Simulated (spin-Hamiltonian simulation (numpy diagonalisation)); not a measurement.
# Fe³⁺: resonance fields against angle

Each point is a computed resonance of Fe³⁺ at 94 GHz for one direction of the field in the zy plane; larger points absorb more strongly. Spin S = 5/2; g = 2.0052, 2.0093 and 2.0088 along x, y and z; D = 1330 MHz. Nuclei are left out.

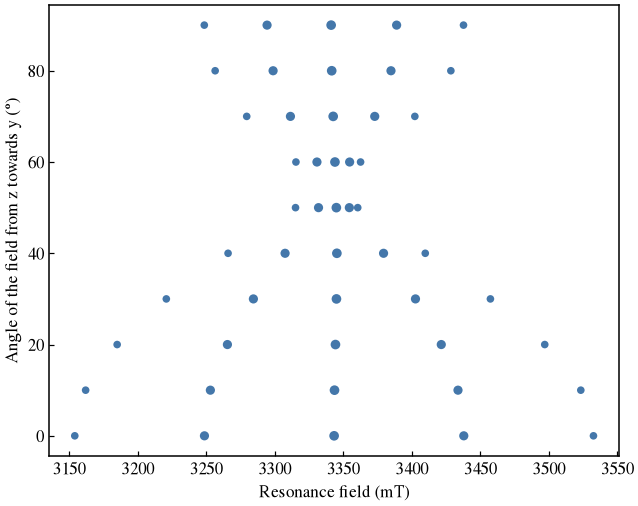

A spin of 5/2 has five allowed transitions in a strong field. With the field along z the lines run from 3154.1 to 3532.5 mT. Among the angles drawn the pattern is narrowest at 50°, near the magic angle of 54.7° at which 3 cos²θ − 1, and with it the first-order shift by D, vanishes.
